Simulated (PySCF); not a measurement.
System: C$_{7}$H$_{8}$O.

Input file:

```
{"job": {"kind": "nmr", "xc": "PBE0", "basis": "pcSseg-1"}, "charge": 0, "multiplicity": 1}
O      4.265394    -0.248494     0.163472
C      3.520973    -0.531928    -0.739140
C      2.102719    -0.413209    -0.713940
C      0.900176    -0.311127    -0.694624
C     -0.526395    -0.173671    -0.627746
C     -1.047628     1.205886    -0.157398
C     -1.940197     0.505604     0.876490
C     -1.205995    -0.814791     0.606244
H      3.899490    -0.925229    -1.705830
H     -0.979272    -0.493856    -1.568752
H     -1.557139     1.792173    -0.918607
H     -0.263449     1.810181     0.293366
H     -1.870577     0.883778     1.893450
H     -2.987281     0.476147     0.582322
H     -0.489048    -1.072345     1.382674
H     -1.829368    -1.680175     0.393751
```

Command:

```sh
OMP_NUM_THREADS=1 python probes_run.py task.json out
```

Geometry: GFN2-xTB.

All numbers below come from PySCF 2.14.0, PBE0/pcSseg-1, SCF density, gas phase, non-relativistic.

**Predict the electron density and electron localisation function between the atoms.**

C–O (1.20 Å): the density is about 3.3 e/Å³ at the midpoint; the ELF peaks at about 0.85 between the atoms (a short, multiple covalent bond).
C–C (1.21 Å): the density is about 2.7 e/Å³ at the midpoint; the ELF peaks at about 0.85 between the atoms: a multiple bond.
C–H (1.09 Å): ρ is about 2 e/Å³ halfway; the ELF climbs to about 1 towards the hydrogen, as it does in any bond to H: a covalent bond by its length.

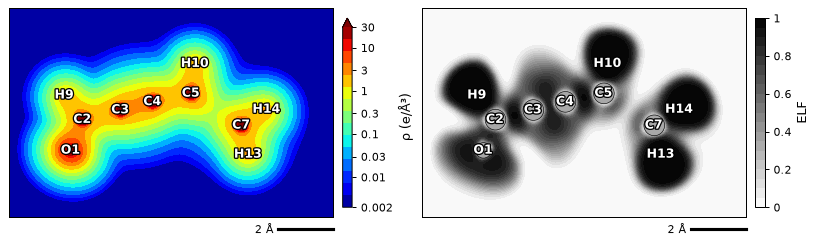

Computed electron density and electron localisation function on the plane of atoms H13, C7 and H14, in this order. Grey discs cover the atomic cores in the ELF map. 

Time and hardware: a run of the PBE0/pcSseg-1 NMR shielding calculation behind this (16 atoms in its input) took 30 s on one thread of Arm Neoverse V1, with a peak memory of 0.79 GiB. The host was shared with other jobs.
